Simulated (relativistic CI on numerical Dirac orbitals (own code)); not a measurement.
Relativistic CI calculation for Ru⁴⁺

Ru⁴⁺. Computed at this level: Dirac-Coulomb-Breit CI, KLI orbitals optimised for each configuration, model QED (radiative potential, 1s self-energy scaled to tabulated hydrogen-like ionisation energies), valence Slater integrals scaled by 0.85, one configuration in a parametric crystal field (relativistic CI on numerical Dirac orbitals, in-house).

### Input file
```
atom Ru  Z=44  charge=4  electrons=40
nucleus A=102  rms_radius_fm=4.4809
hamiltonian dirac-coulomb  breit=on  qed=on  c_scale=1
orbitals kli  potential=per-configuration
slater_scale 0.85
correlation none
mixing on
configurations
  [Kr] 4d4
end
crystal_field D3d 10Dq=48900 Dsigma=150 Dtau=-60
```

Hardware: 1 CPU thread, shared host.

The program writes its results to a structured record and prints no log; tables and figures of this report are taken from that record.

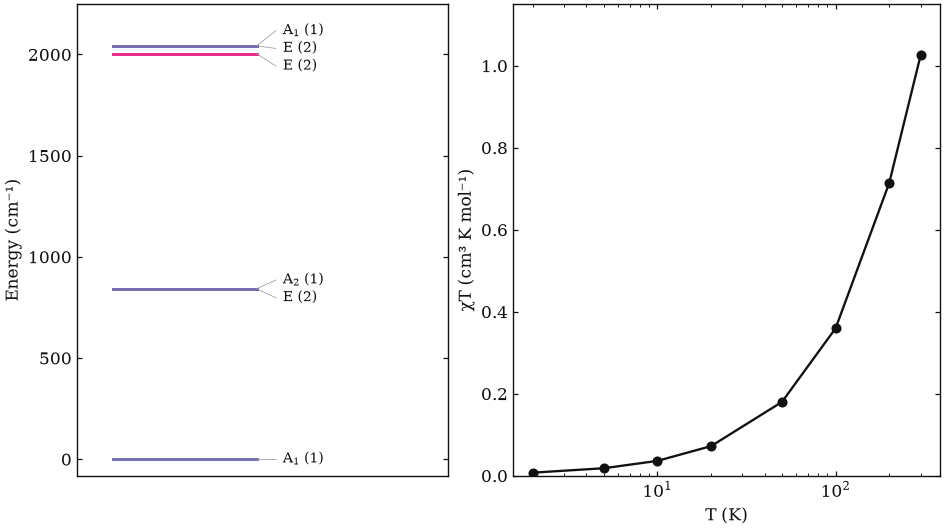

*Ru⁴⁺ (4d⁴) in a field of D3d symmetry with 10Dq = 48,900, Dσ = 150, Dτ = −60 cm⁻¹. Labels give the double-group representation and, in brackets, the degeneracy; the lowest 6 of 141 levels are drawn. One open-shell configuration in a parametric field without covalency; powder susceptibility by Van Vleck's formula.*

The ground level is A₁, a singlet, with total spin S = 1.00 (from expectation values). The next level lies at 840 cm⁻¹ (E). The field lowers the ground state by 56,400 cm⁻¹ against the free ion. χT is 0.00719 cm³ K mol⁻¹ at 2 K, 0.180 at 50 K and 1.03 at 300 K, an effective moment of 2.86 μB at room temperature.

### Key numbers

```tsv
quantity	value
outcome	converged
levels computed	141
```
